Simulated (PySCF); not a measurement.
BSi2H5F: geometry relaxation

System: BSi2H5F, multiplicity 2, SMILES F[SiH]B[SiH3].
Method: PBE0-D3(BJ)/def2-SVP geometry optimisation, gas phase (PySCF 2.14.0).

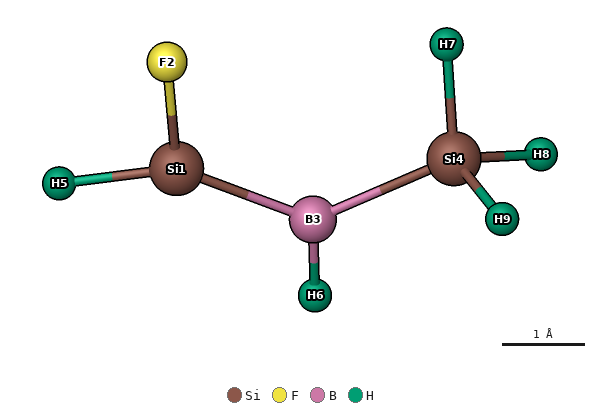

Fig. 1: The input geometry (ball-and-stick view, seen at a tilt; atoms are numbered from 1 in the order of the input). Bond lengths as drawn: B–H 1.17 Å, B–Si 1.86 to 1.99 Å, F–Si 1.65 Å and H–Si 1.44 to 1.48 Å.

**The input**
```
{"job": {"xc": "PBE0", "basis": "def2-SVP", "d3": "d3bj", "grid": 2, "kind": "geom", "shake": 0.01}, "charge": 0, "multiplicity": 2}
Si    -0.565684    -0.060450     1.786041
F     -0.344004     1.552196     2.029130
B     -0.243902    -0.831111     0.118826
Si     0.521713     0.180485    -1.411379
H     -1.084558    -0.342631     3.114798
H     -0.418845    -1.981818    -0.000157
H      0.265545     1.632217    -1.360369
H     -0.037489    -0.224793    -2.725654
H      1.951471     0.052757    -1.559786
```

The first line tells a small driver script what to run in PySCF; the rest is the geometry in Å.

Launched with:
```bash
OMP_NUM_THREADS=1 python <driver script> task.json out
```

**Output**
```
step   0  E = -705.99796597  max force = 0.033037
step   1  E = -706.00487108  max force = 0.013781
step   2  E = -706.00541746  max force = 0.003298
step   3  E = -706.00547511  max force = 0.001021
step   4  E = -706.00549343  max force = 0.001321
step   5  E = -706.00550540  max force = 0.000686
step   6  E = -706.00551491  max force = 0.000244
optimisation converged
```

**Trajectory as extended XYZ (Å, eV, eV/Å), 7 frames, from step=0 to step=6**
```
9
Properties=species:S:1:pos:R:3:forces:R:3 step=0 energy=-19211.18318
Si   -0.5657   -0.0604    1.7860    0.1375   1.6988   0.2310
F    -0.3440    1.5522    2.0291    0.0852  -0.5057  -0.4123
B    -0.2439   -0.8311    0.1188    0.2991   0.3082  -0.2054
Si    0.5217    0.1805   -1.4114   -0.8777   0.3560  -0.1792
H    -1.0846   -0.3426    3.1148   -0.2918  -0.7787   0.4782
H    -0.4189   -1.9818   -0.0002   -0.2143  -0.9934  -0.0076
H     0.2656    1.6322   -1.3604   -0.0839   0.4587   0.1756
H    -0.0375   -0.2248   -2.7256   -0.1991  -0.2860  -0.1623
H     1.9515    0.0528   -1.5598    1.1449  -0.2580   0.0819
9
Properties=species:S:1:pos:R:3:forces:R:3 step=1 energy=-19211.37108
Si   -0.5291    0.0496    1.7741   -0.1678  -0.7086   0.0852
F    -0.1705    1.5959    2.0029    0.0654   0.5530   0.1627
B    -0.2543   -0.8100    0.1217    0.1015   0.0287  -0.2478
Si    0.4679    0.2132   -1.4440   -0.1022  -0.0504   0.0046
H    -1.0418   -0.4911    3.0667    0.0331   0.1493  -0.0037
H    -0.4787   -1.9959    0.0610   -0.0471   0.0134   0.0621
H     0.2321    1.6903   -1.3474    0.0110  -0.0284  -0.0121
H    -0.1299   -0.2754   -2.7293    0.0337   0.0405  -0.0064
H     1.9484    0.0006   -1.5160    0.0723   0.0026  -0.0446
9
Properties=species:S:1:pos:R:3:forces:R:3 step=2 energy=-19211.38595
Si   -0.5313    0.0425    1.8085   -0.0304  -0.1696  -0.0318
F    -0.2338    1.6030    2.1120    0.0174   0.0941   0.0076
B    -0.2360   -0.7701    0.1241    0.0538   0.0749  -0.1091
Si    0.4798    0.2061   -1.4769   -0.0200   0.0116   0.0753
H    -1.0498   -0.5216    3.0844    0.0072   0.0159   0.0010
H    -0.4746   -1.9532    0.0706   -0.0348  -0.0312   0.0715
H     0.2680    1.6867   -1.4098    0.0060   0.0086  -0.0058
H    -0.1379   -0.2910   -2.7480    0.0001   0.0011   0.0060
H     1.9598   -0.0252   -1.5752    0.0009  -0.0056  -0.0147
9
Properties=species:S:1:pos:R:3:forces:R:3 step=3 energy=-19211.38751
Si   -0.5299    0.0315    1.8078    0.0045   0.0195  -0.0337
F    -0.2394    1.6001    2.0956   -0.0068  -0.0147   0.0192
B    -0.2328   -0.7731    0.1213    0.0135  -0.0128  -0.0525
Si    0.4801    0.2104   -1.4727    0.0057   0.0175   0.0295
H    -1.0457   -0.5228    3.0881    0.0036   0.0017   0.0079
H    -0.4778   -1.9566    0.0757   -0.0103  -0.0067   0.0328
H     0.2741    1.6918   -1.4000    0.0041  -0.0002   0.0045
H    -0.1436   -0.2786   -2.7435   -0.0070  -0.0005  -0.0031
H     1.9591   -0.0258   -1.5827   -0.0072  -0.0038  -0.0046
9
Properties=species:S:1:pos:R:3:forces:R:3 step=4 energy=-19211.38801
Si   -0.5263    0.0292    1.7998   -0.0102   0.0679   0.0420
F    -0.2478    1.5998    2.0971    0.0017  -0.0594  -0.0288
B    -0.2304   -0.7801    0.1159   -0.0006  -0.0089  -0.0098
Si    0.4800    0.2135   -1.4695    0.0148  -0.0017  -0.0280
H    -1.0371   -0.5239    3.0825   -0.0014  -0.0186   0.0064
H    -0.4804   -1.9639    0.0812    0.0061   0.0177   0.0118
H     0.2795    1.6950   -1.3858    0.0015  -0.0028   0.0124
H    -0.1507   -0.2648   -2.7412   -0.0066   0.0065  -0.0063
H     1.9574   -0.0277   -1.5901   -0.0053  -0.0008   0.0003
9
Properties=species:S:1:pos:R:3:forces:R:3 step=5 energy=-19211.38834
Si   -0.5272    0.0273    1.8008   -0.0055   0.0353   0.0150
F    -0.2479    1.5973    2.0945    0.0019  -0.0230  -0.0065
B    -0.2295   -0.7798    0.1154   -0.0039  -0.0076   0.0013
Si    0.4799    0.2145   -1.4707    0.0048  -0.0039  -0.0174
H    -1.0353   -0.5279    3.0843    0.0015  -0.0101  -0.0021
H    -0.4792   -1.9633    0.0836    0.0051   0.0041   0.0022
H     0.2823    1.6959   -1.3803    0.0019   0.0008   0.0076
H    -0.1552   -0.2581   -2.7427   -0.0034   0.0073   0.0009
H     1.9563   -0.0288   -1.5950   -0.0024  -0.0027  -0.0011
9
Properties=species:S:1:pos:R:3:forces:R:3 step=6 energy=-19211.38860
Si   -0.5273    0.0249    1.8009   -0.0016  -0.0059  -0.0089
F    -0.2501    1.5938    2.0961    0.0040   0.0123   0.0085
B    -0.2271   -0.7800    0.1141   -0.0065   0.0004   0.0126
Si    0.4790    0.2168   -1.4726   -0.0041  -0.0030  -0.0001
H    -1.0300   -0.5370    3.0840    0.0021  -0.0017  -0.0052
H    -0.4760   -1.9634    0.0869    0.0051  -0.0061  -0.0081
H     0.2890    1.6983   -1.3692    0.0035   0.0028   0.0010
H    -0.1665   -0.2434   -2.7440   -0.0027   0.0056   0.0031
H     1.9532   -0.0329   -1.6065    0.0002  -0.0045  -0.0028
```

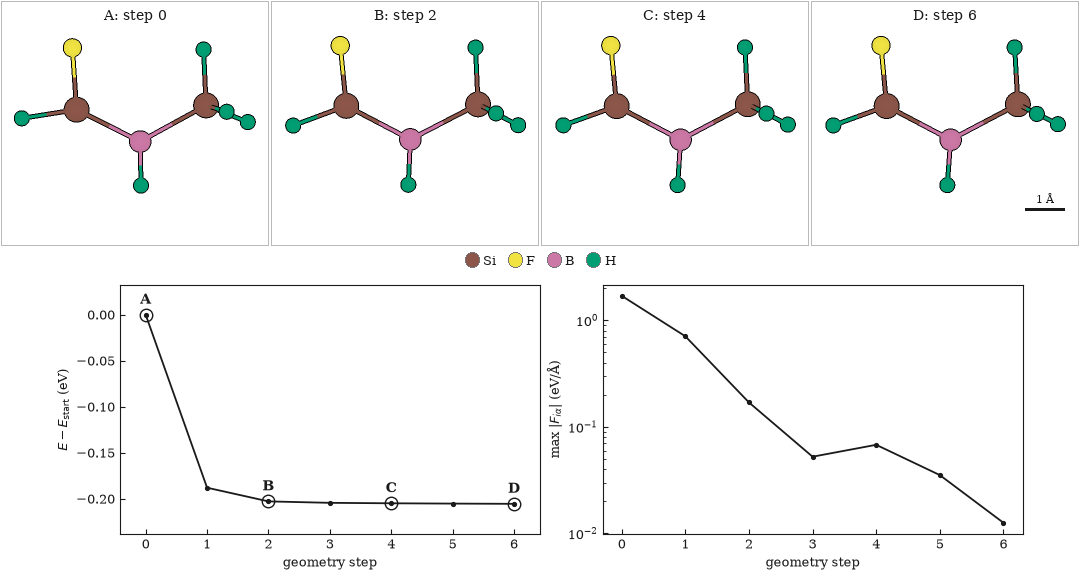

Fig. 2: Frames of the relaxation (ball-and-stick view, seen at a tilt) above the curves, on which the letters mark them (steps are counted from 0).

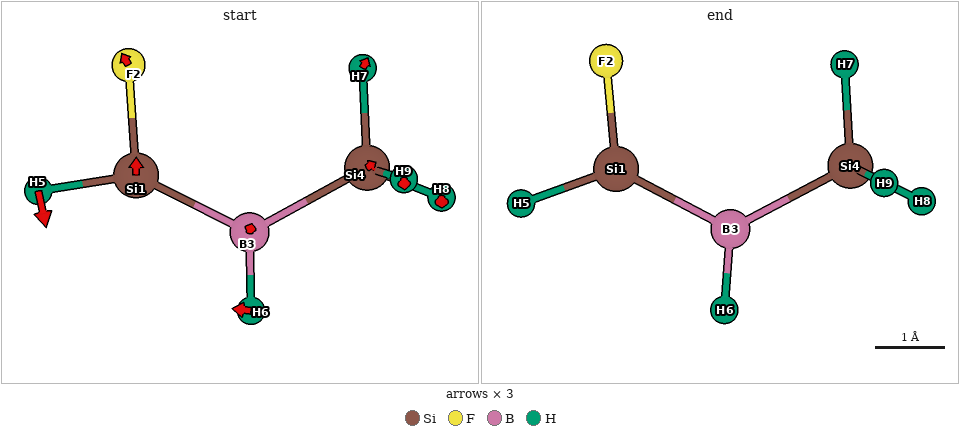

Fig. 3: Before (left) and after (right) the relaxation, at one scale (ball-and-stick view, seen at a tilt). The red arrows give the displacements, magnified 3 times. Over 6 geometry steps the energy falls by 0.205 eV. The largest force component goes from 1.7 to 0.013 eV/Å. H5 moves most after the best rigid fit: 0.19 Å. By element the largest moves are H 0.19 Å, Si 0.09 Å, F 0.07 Å, B 0.06 Å. Among the contacts that change: Si4–H9 1.443 → 1.501 Å, B3–H6 1.170 → 1.210 Å, Si1–H5 1.454 → 1.488 Å, Si1–B3 1.865 → 1.893 Å. Among the angles that change: B3–Si1–H5 143.0° → 131.4°, F2–Si1–H5 95.9° → 105.4°, B3–Si4–H9 114.6° → 109.5°. (Atoms are counted from 1 in the order of the input.)

**Key numbers**

| quantity | value |
| --- | --- |
| outcome | converged |
| total energy | −706.005515 hartree |
| ⟨S²⟩ | 0.754 |
| dipole moment | 2.04 D |
| point group | C1 |
| hardware | 1 CPU thread, shared host |
| wall time | 64 s |
| peak memory | 0.48 GiB |

Hardware: one thread of Arm Neoverse N1. The machine was shared with other jobs.
